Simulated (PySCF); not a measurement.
# C$_{2}$H$_{2}$Br$_{2}$Cl$_{2}$: NMR shielding calculation

C$_{2}$H$_{2}$Br$_{2}$Cl$_{2}$, computed with GIAO KT3/pcSseg-1 NMR shielding, non-relativistic, IEF-PCM dichloromethane (PySCF 2.14.0).

The geometry comes from this level: GFN2-xTB, MD frame at 11601 fs, 220 K. Figures and captions count atoms from 1; the log counts them from 0 in places.

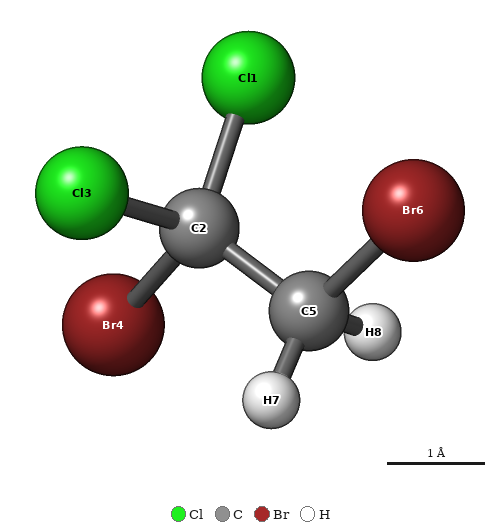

The input geometry (ball-and-stick view, seen at a tilt; atoms are numbered from 1 in the order of the input). Bond lengths as drawn: Br–C 1.91 to 2.01 Å, C–C 1.51 Å, C–Cl 1.77 to 1.79 Å and C–H 1.06 to 1.12 Å.

## Input file
```
{"job": {"kind": "nmr", "xc": "KT3", "basis": "pcSseg-1", "pop": false, "solvent": "dichloromethane"}, "charge": 0, "multiplicity": 1}
Cl    -0.019493     0.506960    -0.040980
C      1.308793     0.732552     1.101009
Cl     2.560891     1.679309     0.245067
Br     0.565870     1.827683     2.618648
C      1.848789    -0.549913     1.683952
Br     2.246513    -1.761629     0.262614
H      2.757144    -0.353637     2.313821
H      1.070416    -1.039981     2.217373
```

The first line tells a small driver script what to run in PySCF; the rest is the geometry in Å.

Run on 1 CPU thread, shared host.

Launched with:
```bash
OMP_NUM_THREADS=1 python <driver script> task.json out
```

## Log
```
coarse grid: 42600 points
cycle   1  E = -6171.1910014332  dE = -1.740e+00  |g| = 7.891e-01  |ddm| = 3.002e+00
cycle   2  E = -6170.9771126757  dE =  2.139e-01  |g| = 1.087e+00  |ddm| = 1.344e+00
cycle   3  E = -6171.2038491197  dE = -2.267e-01  |g| = 4.188e-01  |ddm| = 1.260e+00
cycle   4  E = -6171.2459390859  dE = -4.209e-02  |g| = 1.181e-01  |ddm| = 4.715e-01
cycle   5  E = -6171.2492528574  dE = -3.314e-03  |g| = 2.877e-02  |ddm| = 1.426e-01
cycle   6  E = -6171.2494522641  dE = -1.994e-04  |g| = 8.883e-03  |ddm| = 3.401e-02
cycle   7  E = -6171.2494702835  dE = -1.802e-05  |g| = 1.984e-03  |ddm| = 1.118e-02
cycle   8  E = -6171.2494712560  dE = -9.725e-07  |g| = 5.313e-04  |ddm| = 3.198e-03
final grid: 82800 points
cycle   9  E = -6171.2495188002  dE =  5.343e-08  |g| = 7.971e-04  |ddm| = 1.782e-03
cycle  10  E = -6171.2495183248  dE =  4.754e-07  |g| = 1.562e-03  |ddm| = 2.286e-03
cycle  11  E = -6171.2495189227  dE = -5.979e-07  |g| = 2.868e-04  |ddm| = 1.633e-03
cycle  12  E = -6171.2495189381  dE = -1.537e-08  |g| = 4.275e-05  |ddm| = 2.646e-04
cycle  13  E = -6171.2495189385  dE = -4.102e-10  |g| = 4.445e-06  |ddm| = 4.199e-05
```

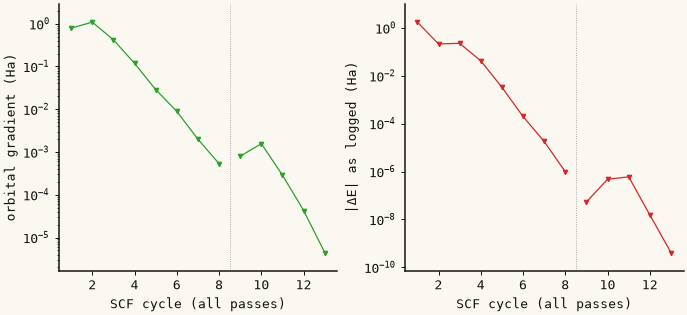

Convergence of the self-consistent field: orbital gradient and size of the energy change against the SCF cycle. The dotted line marks the change from a coarse to the final integration grid. The first 8 cycles use a coarse grid, the final grid takes over at cycle 9, and the field converges after 13 cycles in all.

```
converged SCF energy = -6171.2495189385

GIAO shielding tensors (ppm)
atom      isotropic    diamagn.    paramagn.     s11        s22        s33       span
  0 Cl     438.532    1147.472    -708.940     90.995    349.116    875.486    784.491
  1 C       52.913     242.787    -189.874     39.198     51.160     68.380     29.182
  2 Cl     434.900    1146.829    -711.929     76.438    314.050    914.213    837.775
  3 Br    1118.104    3124.558   -2006.454     51.184    490.028   2813.098   2761.914
  4 C      124.065     246.558    -122.493     92.016    125.735    154.444     62.428
  5 Br    2121.027    3125.709   -1004.682   1599.548   1850.707   2912.826   1313.278
  6 H       26.350      26.294       0.056     19.846     27.355     31.849     12.004
  7 H       27.372      27.969      -0.597     19.467     28.575     34.075     14.608
```

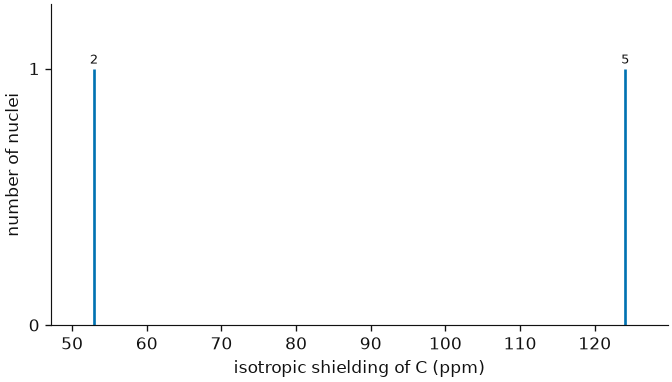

Isotropic shieldings of the carbon nuclei in this fixed geometry, labelled by atom number; shielding grows to the right, so chemical shift grows to the left. The least shielded is C2 (52.9 ppm), the most shielded C5 (124.1 ppm).

## Summary

| quantity | value |
| --- | --- |
| outcome | converged |
| total energy | −6171.249519 hartree |
| HOMO | −7.03 eV |
| LUMO | −2.83 eV |
| dipole moment | 1.92 D |
| isotropic shielding, Cl | 434.9 to 438.5 ppm |
| isotropic shielding, C | 52.9 to 124.1 ppm |
| isotropic shielding, Br | 1118.1 to 2121.0 ppm |
| isotropic shielding, H | 26.4 to 27.4 ppm |
| wall time | 14 s |
| peak memory | 0.77 GiB |

Spin–orbit coupling is left out, which matters for the heavy atoms.

Hardware: one thread of AMD EPYC 7B13. The machine was shared with other jobs.
